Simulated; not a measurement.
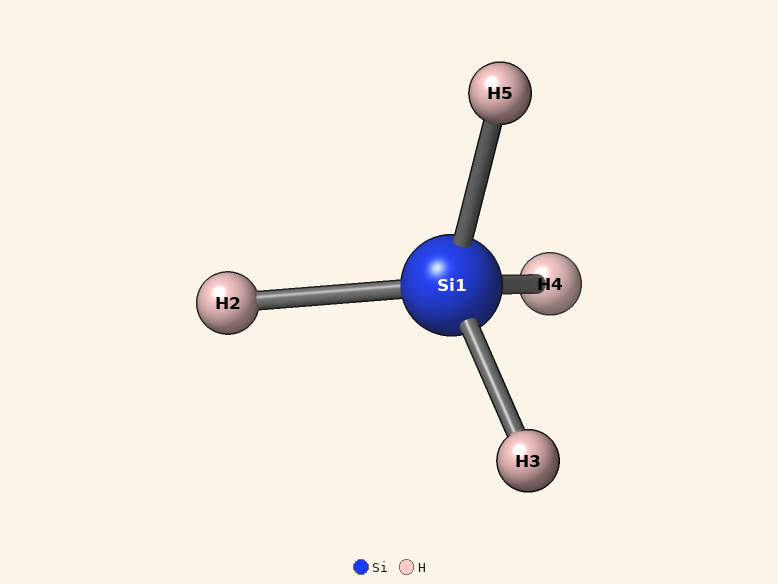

Atoms carry their numbers in the input. The geometry was computed by an optimisation with PBE0-D4/def2-TZVP.

Which atoms are bonded, and how long are the bonds?

```csv
bond,length (Å)
Si1–H2,1.485
Si1–H3,1.485
Si1–H4,1.485
Si1–H5,1.485
```

The PBE0-D4/def2-TZVP relaxation behind this (5 atoms in its input) took 1.1 s of wall time on 4 threads of Arm Neoverse V2. The host was shared with other jobs. The program was a development build.
